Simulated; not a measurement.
**EuGdNi$_{10}$: geometry relaxation**

EuGdNi$_{10}$ (24 atoms in the cell), computed with DFT PBE, scalar-relativistic, plane waves, PAW.

The run did not end well. It belongs to a series of runs on one base structure; here: 2 Eu, 2 Gd on the 4 sites of Eu, cell and atoms relaxed. Figures and captions count atoms from 1; the log counts them from 0 in places.

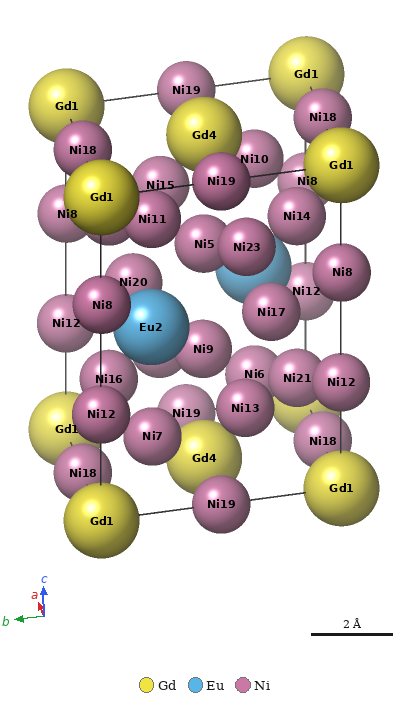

The input geometry (spheres-only view of the cell of the calculation, seen at an oblique angle; atoms are numbered from 1 in the order of the input). An atom can appear more than once, as a periodic image.

Input file
```yaml
crystal:
  lattice:
    - [2.469124736, 4.2766494872, -3.9558453286]
    - [-2.469124736, -4.2766494872, -3.9558453286]
    - [-7.407374198, 4.2766494929, 0.0]
  atoms:
    - { symbol: Gd, position: [-0.0003180186, 0.9962818381, -0.0012988677], spin: -7.0 }
    - { symbol: Eu, position: [0.2536032049, 0.751898127, 0.5018064675], spin: 6.0 }
    - { symbol: Eu, position: [0.7558892165, 0.2529598054, 0.4973844223], spin: 6.0 }
    - { symbol: Gd, position: [0.5000965458, 0.4954193889, 0.0018843019], spin: 7.0 }
    - { symbol: Ni, position: [0.4993351694, 0.49713538, 0.6653077645], spin: 0.5 }
    - { symbol: Ni, position: [0.7481845459, 0.2497531682, 0.1653410361], spin: 0.5 }
    - { symbol: Ni, position: [0.2479614642, 0.7477413613, 0.1641189109], spin: -0.5 }
    - { symbol: Ni, position: [-0.000423434, -0.0045137775, 0.6668359572], spin: 0.5 }
    - { symbol: Ni, position: [0.5030727842, 0.5007271966, 0.3387049213], spin: -0.5 }
    - { symbol: Ni, position: [0.7511270033, 0.2493023521, 0.8324082868], spin: 0.5 }
    - { symbol: Ni, position: [0.2541887502, 0.7492809869, 0.8358874634], spin: 0.5 }
    - { symbol: Ni, position: [-0.0032531088, -0.0014167242, 0.3280696935], spin: -0.5 }
    - { symbol: Ni, position: [0.1263954287, 0.3788094968, 0.2504089817], spin: 0.56 }
    - { symbol: Ni, position: [0.3724983259, 0.1279511314, 0.7495203711], spin: 0.56 }
    - { symbol: Ni, position: [0.8831081056, 0.6222936971, 0.7506738704], spin: 0.56 }
    - { symbol: Ni, position: [0.6240177096, 0.8749702506, 0.2488232235], spin: -0.56 }
    - { symbol: Ni, position: [0.2492230376, 0.2521539264, 0.5004726494], spin: -0.56 }
    - { symbol: Ni, position: [0.4996399811, 0.0013499411, 1.0061879331], spin: 0.56 }
    - { symbol: Ni, position: [-0.0003631978, 0.4975064831, 0.9987857807], spin: 0.56 }
    - { symbol: Ni, position: [0.7516621084, 0.7544647298, 0.4995024549], spin: -0.56 }
    - { symbol: Ni, position: [0.378954834, 0.125411104, 0.2467069402], spin: -0.56 }
    - { symbol: Ni, position: [0.6245690321, 0.8729780593, 0.7514323124], spin: 0.56 }
    - { symbol: Ni, position: [0.1209115417, 0.3741989963, 0.7497606565], spin: -0.56 }
    - { symbol: Ni, position: [0.8750280462, 0.6269737182, 0.2465960727], spin: 0.56 }
basis:
  ecutwfc: 420
kpoints:
  mp_grid: { grid: [4, 4, 4] }
hamiltonian:
  xc: pbe
scf:
  occupations: { method: gaussian, width: 0.05 }
  lower_state_search: "off"
output:
  forces: true
  stress: true
  eigenvalues: true
  populations: true
  hubbard: { sites: [{ species: Eu, l: f }, { species: Gd, l: f }] }
  write_density: true
  write_potential: true
  elf: true
  volumetric_format: npy
magnetization:
  spin_polarized: true
relax:
  adjacent_minimum: "off"
  f_tol: 0.03
  max_steps: 45
  cell: { stress_tol: 0.2 }
checkpoint:
  read: start.run
  write: ck
  compress: false
  write_wavefunctions: false
  write_every: 100000
```

Run on 8 threads of Arm Neoverse V1, 24 GiB of memory available, shared host.

Launch command:
```bash
dft run input.yaml --threads 8 --pin off --max-ram 14336MiB --backend cpu --events-out ev --progress --plain --runs-dir out
```

What the program printed
```
Gd: projections on atomic orbitals take those of the free atom [Kr 4d10] 4f7 5s2 5p6 5d1 6s2, of charge +0.00 (hamiltonian.pseudopotentials.projection_atoms); the dataset's partial waves leave at most 2.5e-4 of an orbital's norm unspanned inside its sphere
Eu: projections on atomic orbitals take those of the free atom [Kr 4d10] 4f7 5s2 5p6 5d0 6s2, of charge +0.00 (hamiltonian.pseudopotentials.projection_atoms); the dataset's partial waves leave at most 1.0e-3 of an orbital's norm unspanned inside its sphere
Engine: dft, aarch64-unknown-linux-gnu
Pseudopotentials: kind: paw
Pseudopotential: Gd, paw, valence charge 18, recommended cutoff 420 eV (normal), Gd.paw
Pseudopotential: Eu, paw, valence charge 17, recommended cutoff 420 eV (normal), Eu.paw
Pseudopotential: Ni, paw, valence charge 18, recommended cutoff 420 eV (normal), Ni.paw
Functional definition: PBE
  parameter kappa = 0.804
  parameter beta = 0.06672455060314922
  exchange = pbe_x(kappa = kappa, mu = beta*pi^2/3)
  correlation = pbe_c(beta = beta)
Crystal: 24 atoms, lattice volume = 334.177 Å³
Basis set: ecut = 420 eV, 6553 PW (Γ), exchange–correlation on 90×90×120 points (8 copies of the dense FFT grid, shifted against one another)
Bands: 281, of which v1, the nominal top of the filled ones, is band 215 counted from 1 (214 counted from 0)
Symmetry: 1 space group operations
Space group: P1 (ITA 1), of the structure as read, at distance tolerance 6.9e-5 Å
Magnetic group: BNS 1.1 (UNI 1), of the structure as read, at distance tolerance 6.9e-5 Å
k-points: 36 of 64 (time reversal used)
Non-local potential: Gd, projectors of the file, l = 0: 3, l = 1: 2, l = 2: 2, l = 3: 3
Non-local potential: Eu, projectors of the file, l = 0: 3, l = 1: 2, l = 2: 2, l = 3: 3
Non-local potential: Ni, projectors of the file, l = 0: 3, l = 1: 2, l = 2: 3, l = 3: 1
PAW form: soft (Blöchl's): semilocal exchange-correlation on the pseudo side does not see the compensation charge
PAW one-centre angular grid: Gd, 590 points (default); XC on 64 Gauss nodes
PAW one-centre angular grid: Eu, 590 points (default); XC on 64 Gauss nodes
PAW one-centre angular grid: Ni, 590 points (default); XC on 64 Gauss nodes
Initial density: read from a saved state, or passed on in memory by an earlier SCF of this step, an earlier step, the calling program or the single point that the run made first
Stability of the state it starts from, as read at its close in the collinear treatment: not read negative (Ritz values of 1 − χ₀K, real part plus size of imaginary part, from 0.73 to 1.1, by its mixing steps under no symmetry); its run was given moments
Starting moments: Σ|m| = 36.72 μB on 24 of 24 sites; this step starts from the density that it was given
Initial wavefunctions: pseudopotential atomic-orbital guess
Functional: x = pbe(κ = 0.804, μ = 0.2195149727645171), c = pbe(β = 0.06672455060314922)
SCF iter   1: F=—  HF=-152997.786758 eV  |F-HF|=—  |Δ(HF+E_count)|=         —  Δρ=7.16e-2 (↑7.16e-2 ↓1.11e-2)  dr2=2.00e1  dr2_m=4.00e0  M=5.043 μB ∫|m|=34.346 μB  β_m=0.30  ethr=3.10e-3  ⟨swp⟩=4.6  Hψ=60934  notcnv=0  defer=1350
preconditioner: auto → Kerker (q_TF=auto, 2.845 Å⁻¹)  [metal: Δε(μ)=0.001 eV  Ē_g=8.076 eV  σ=0.050 eV  W_gap=0.01  n_scr=120 (ndim 8)  ℏωp=32.9 eV  f_vac=0.003  D(μ)=60.61/eV (n_scr^D=1040)]
spin=Collinear: Kerker preconditioning applied to the charge; magnetization (m = ρ↑ − ρ↓) channel mixes plain (no charge-response kernel on spin).
SCF iter   2: F=—  HF=-153000.709146 eV  |F-HF|=—  |Δ(HF+E_count)|=    2.92e0  Δρ=6.49e-2 (↑6.49e-2 ↓1.77e-2)  dr2=1.76e1  dr2_m=2.78e0  M=6.698 μB ∫|m|=37.782 μB  β_m=0.23  ethr=3.10e-3  ⟨swp⟩=2.4  Hψ=33768  notcnv=0  defer=3772
SCF iter   3: F=—  HF=-152998.247125 eV  |F-HF|=—  |Δ(HF+E_count)|=    2.46e0  Δρ=4.29e-2 (↑4.29e-2 ↓9.06e-3)  dr2=7.16e0  dr2_m=1.43e0  M=6.638 μB ∫|m|=37.725 μB  β_m=0.50  ethr=3.10e-3  ⟨swp⟩=3.2  Hψ=22076  notcnv=0  defer=3729
SCF iter   4: F=—  HF=-152997.797351 eV  |F-HF|=—  |Δ(HF+E_count)|=   4.50e-1  Δρ=3.62e-2 (↑3.62e-2 ↓1.47e-2)  dr2=7.22e0  dr2_m=4.84e-1  M=6.368 μB ∫|m|=37.181 μB  β_m=0.39  ethr=1.66e-3  ⟨swp⟩=2.5  Hψ=23147  notcnv=0  defer=3819
SCF iter   5: F=—  HF=-152998.027941 eV  |F-HF|=—  |Δ(HF+E_count)|=   2.31e-1  Δρ=1.13e-1 (↑1.13e-1 ↓7.90e-3)  dr2=5.09e1  dr2_m=9.65e0  M=4.644 μB ∫|m|=32.594 μB  β_m=0.33  ethr=1.66e-3  ⟨swp⟩=2.4  Hψ=23255  notcnv=0  defer=3672  recentre
SCF iter   6: F=—  HF=-152997.699460 eV  |F-HF|=—  |Δ(HF+E_count)|=   3.28e-1  Δρ=2.40e-2 (↑2.40e-2 ↓5.44e-3)  dr2=2.40e0  dr2_m=4.12e-1  M=6.307 μB ∫|m|=37.186 μB  β_m=0.24  ethr=1.66e-3  ⟨swp⟩=2.0  Hψ=21901  notcnv=0  defer=3487
SCF iter   7: F=—  HF=-152997.708659 eV  |F-HF|=—  |Δ(HF+E_count)|=   9.20e-3  Δρ=2.76e-2 (↑2.76e-2 ↓2.79e-3)  dr2=3.17e0  dr2_m=5.79e-1  M=6.503 μB ∫|m|=37.491 μB  β_m=0.24  ethr=5.58e-4  ⟨swp⟩=2.1  Hψ=25639  notcnv=0  defer=3770
SCF iter   8: F=—  HF=-152997.634826 eV  |F-HF|=—  |Δ(HF+E_count)|=   7.38e-2  Δρ=2.12e-2 (↑2.12e-2 ↓1.74e-3)  dr2=1.89e0  dr2_m=3.38e-1  M=6.426 μB ∫|m|=37.346 μB  β_m=0.28  ethr=5.58e-4  ⟨swp⟩=1.9  Hψ=18713  notcnv=0  defer=3770
SCF iter   9: F=—  HF=-152997.597357 eV  |F-HF|=—  |Δ(HF+E_count)|=   3.75e-2  Δρ=1.42e-2 (↑1.42e-2 ↓2.65e-3)  dr2=9.07e-1  dr2_m=1.39e-1  M=6.322 μB ∫|m|=37.162 μB  β_m=0.21  ethr=4.40e-4  ⟨swp⟩=2.0  Hψ=19653  notcnv=0  defer=3786
SCF iter  10: F=—  HF=-152997.587989 eV  |F-HF|=—  |Δ(HF+E_count)|=   9.37e-3  Δρ=1.23e-2 (↑1.23e-2 ↓8.69e-4)  dr2=6.68e-1  dr2_m=1.11e-1  M=6.305 μB ∫|m|=37.156 μB  β_m=0.19  ethr=2.11e-4  ⟨swp⟩=2.0  Hψ=18096  notcnv=0  defer=3808
SCF iter  11: F=—  HF=-152997.569240 eV  |F-HF|=—  |Δ(HF+E_count)|=   1.87e-2  Δρ=1.19e-3 (↑1.19e-3 ↓6.21e-4)  dr2=4.43e-3  dr2_m=1.78e-3  M=6.138 μB ∫|m|=36.797 μB  β_m=0.59  ethr=1.55e-4  ⟨swp⟩=1.9  Hψ=17542  notcnv=0  defer=3808
SCF iter  12: F=—  HF=-152997.570667 eV  |F-HF|=—  |Δ(HF+E_count)|=   1.43e-3  Δρ=4.07e-3 (↑4.07e-3 ↓8.55e-4)  dr2=6.59e-2  dr2_m=1.25e-2  M=6.081 μB ∫|m|=36.654 μB  β_m=0.59  ethr=1.03e-6  ⟨swp⟩=2.5  Hψ=32364  notcnv=0  defer=3808
SCF iter  13: F=—  HF=-152997.574149 eV  |F-HF|=—  |Δ(HF+E_count)|=   3.48e-3  Δρ=4.65e-3 (↑4.65e-3 ↓1.66e-3)  dr2=1.43e-1  dr2_m=8.36e-3  M=6.136 μB ∫|m|=36.864 μB  β_m=0.38  ethr=1.03e-6  ⟨swp⟩=2.0  Hψ=31890  notcnv=0  defer=3808
SCF iter  14: F=—  HF=-152997.570113 eV  |F-HF|=—  |Δ(HF+E_count)|=   4.04e-3  Δρ=1.36e-3 (↑1.36e-3 ↓3.33e-4)  dr2=9.23e-3  dr2_m=1.22e-3  M=6.125 μB ∫|m|=36.829 μB  β_m=0.35  ethr=1.03e-6  ⟨swp⟩=2.0  Hψ=31038  notcnv=0  defer=3808
SCF iter  15: F=—  HF=-152997.570041 eV  |F-HF|=—  |Δ(HF+E_count)|=   7.29e-5  Δρ=1.19e-3 (↑1.19e-3 ↓3.18e-4)  dr2=7.01e-3  dr2_m=9.04e-4  M=6.101 μB ∫|m|=36.763 μB  β_m=0.29  ethr=1.03e-6  ⟨swp⟩=2.0  Hψ=24677  notcnv=0  defer=3805
SCF iter  16: F=—  HF=-152997.569974 eV  |F-HF|=—  |Δ(HF+E_count)|=   6.60e-5  Δρ=8.50e-4 (↑8.50e-4 ↓2.46e-4)  dr2=3.41e-3  dr2_m=4.72e-4  M=6.109 μB ∫|m|=36.788 μB  β_m=0.20  ethr=1.03e-6  ⟨swp⟩=1.5  Hψ=17994  notcnv=0  defer=3805
SCF iter  17: F=—  HF=-152997.569891 eV  |F-HF|=—  |Δ(HF+E_count)|=   8.37e-5  Δρ=6.20e-4 (↑6.20e-4 ↓1.23e-4)  dr2=1.60e-3  dr2_m=2.98e-4  M=6.113 μB ∫|m|=36.807 μB  β_m=0.15  ethr=7.92e-7  ⟨swp⟩=1.7  Hψ=19730  notcnv=0  defer=3805
SCF iter  18: F=—  HF=-152997.569878 eV  |F-HF|=—  |Δ(HF+E_count)|=   1.29e-5  Δρ=4.23e-4 (↑4.23e-4 ↓7.79e-5)  dr2=6.44e-4  dr2_m=1.57e-4  M=6.114 μB ∫|m|=36.813 μB  β_m=0.30  ethr=3.71e-7  ⟨swp⟩=1.9  Hψ=18035  notcnv=0  defer=3805
SCF iter  19: F=—  HF=-152997.569878 eV  |F-HF|=—  |Δ(HF+E_count)|=   2.29e-7  Δρ=2.90e-4 (↑2.90e-4 ↓5.20e-5)  dr2=3.26e-4  dr2_m=6.17e-5  M=6.111 μB ∫|m|=36.811 μB  β_m=0.28  ethr=1.50e-7  ⟨swp⟩=1.9  Hψ=18677  notcnv=0  defer=3805
SCF iter  20: F=—  HF=-152997.569875 eV  |F-HF|=—  |Δ(HF+E_count)|=   2.53e-6  Δρ=2.11e-4 (↑2.11e-4 ↓6.98e-5)  dr2=2.03e-4  dr2_m=2.85e-5  M=6.112 μB ∫|m|=36.815 μB  β_m=0.24  ethr=7.57e-8  ⟨swp⟩=1.9  Hψ=22296  notcnv=0  defer=3805
SCF iter  21: F=—  HF=-152997.569876 eV  |F-HF|=—  |Δ(HF+E_count)|=   7.26e-7  Δρ=8.79e-5 (↑8.79e-5 ↓3.49e-5)  dr2=4.25e-5  dr2_m=5.15e-6  M=6.110 μB ∫|m|=36.814 μB  β_m=0.22  ethr=4.73e-8  ⟨swp⟩=1.5  Hψ=17015  notcnv=0  defer=3805
SCF iter  22: F=—  HF=-152997.569633 eV  |F-HF|=—  |Δ(HF+E_count)|=   2.44e-4  Δρ=1.34e-4 (↑1.34e-4 ↓1.73e-5)  dr2=7.11e-5  dr2_m=1.39e-5  M=6.110 μB ∫|m|=36.816 μB  β_m=0.22  ethr=9.89e-9  ⟨swp⟩=1.3  Hψ=20164  notcnv=0  defer=3806
SCF iter  23: F=—  HF=-152997.569632 eV  |F-HF|=—  |Δ(HF+E_count)|=   6.65e-7  Δρ=6.14e-5 (↑6.14e-5 ↓1.88e-5)  dr2=1.68e-5  dr2_m=2.95e-6  M=6.110 μB ∫|m|=36.814 μB  β_m=0.27  ethr=9.89e-9  ⟨swp⟩=1.2  Hψ=16559  notcnv=0  defer=3806
SCF iter  24: F=—  HF=-152997.569632 eV  |F-HF|=—  |Δ(HF+E_count)|=   1.08e-7  Δρ=6.61e-5 (↑6.61e-5 ↓1.60e-5)  dr2=1.87e-5  dr2_m=3.12e-6  M=6.108 μB ∫|m|=36.813 μB  β_m=0.20  ethr=3.91e-9  ⟨swp⟩=1.7  Hψ=19845  notcnv=0  defer=3806
SCF iter  25: F=—  HF=-152997.569632 eV  |F-HF|=—  |Δ(HF+E_count)|=   2.96e-7  Δρ=3.77e-5 (↑3.77e-5 ↓7.16e-6)  dr2=4.83e-6  dr2_m=1.27e-6  M=6.109 μB ∫|m|=36.815 μB  β_m=0.18  ethr=3.91e-9  ⟨swp⟩=1.8  Hψ=22699  notcnv=0  defer=3806
SCF iter  26: F=—  HF=-152997.569632 eV  |F-HF|=—  |Δ(HF+E_count)|=   8.66e-8  Δρ=1.24e-5 (↑1.24e-5 ↓6.15e-6)  dr2=7.59e-7  dr2_m=1.38e-7  M=6.109 μB ∫|m|=36.814 μB  β_m=0.19  ethr=1.12e-9  ⟨swp⟩=1.7  Hψ=19904  notcnv=0  defer=3806
```

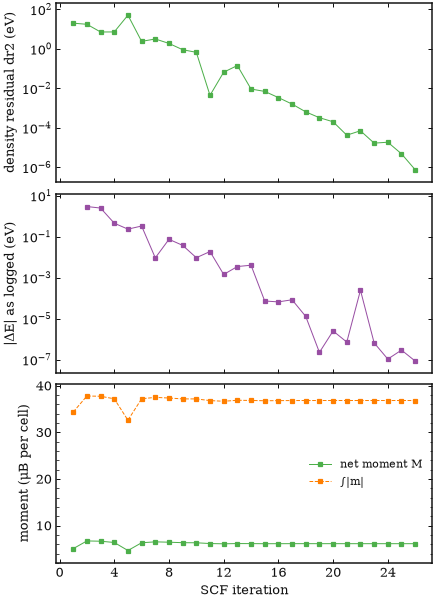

Convergence of the self-consistent field: density residual dr2, size of the energy change and magnetic moment against the SCF iteration. The run ended after 26 iterations. The net moment goes from 5.0 to 6.1 μB per cell.

Outcome

```json
{"quantity": "outcome", "value": "stopped at the time limit"}
{"quantity": "wall time", "value": "5.2 min (CPU time 40 min)"}
{"quantity": "peak memory", "value": "6.7 GiB"}
```

What went wrong

The run was cut off by its time limit, so the output is incomplete. The electronic state found may not be the lowest one.
